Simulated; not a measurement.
# 1T-SnSe₂ 4 layers from above and from the side

1T-SnSe₂ 4 layers; a = 3.836 Å in the plane. Cell and atoms were relaxed with PBE with D3(BJ) dispersion.

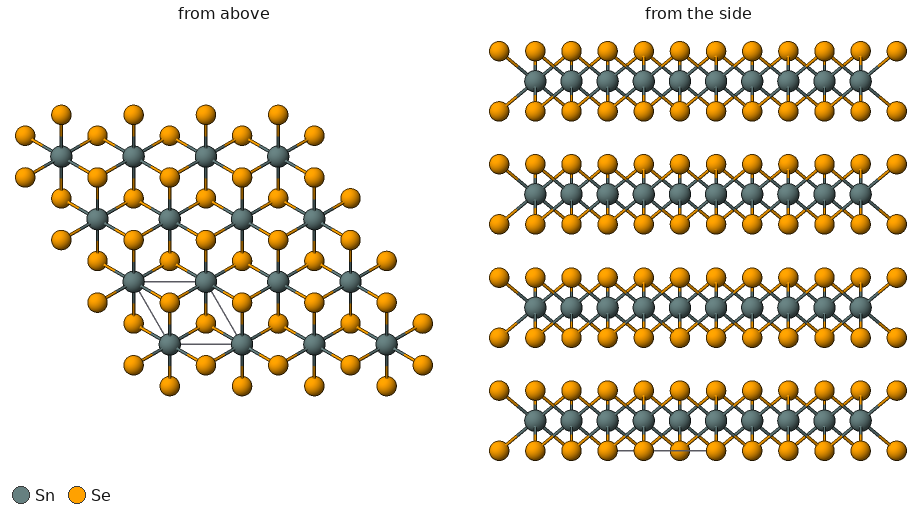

Four layers lie on one another. The gap between them, from the highest nuclei of one to the lowest of the next, measures 2.81 or 2.83 Å, and no bonds cross it. The closest atoms on its two sides are 3.57 Å apart. Each Sn has six Se neighbours, 2.73 Å away, at the corners of an octahedron. Seen from above, the upper and lower neighbours of Sn show at different places, turned by about 60°, which tells the octahedron from a prism.

Run time: 6.1 min on 4 threads of Intel Xeon Platinum 8488C (Sapphire Rapids), shared host (cell relaxation, PBE-D3(BJ), SnSe2, 12 atoms, k-mesh 12×12×1, cutoff 420 eV).
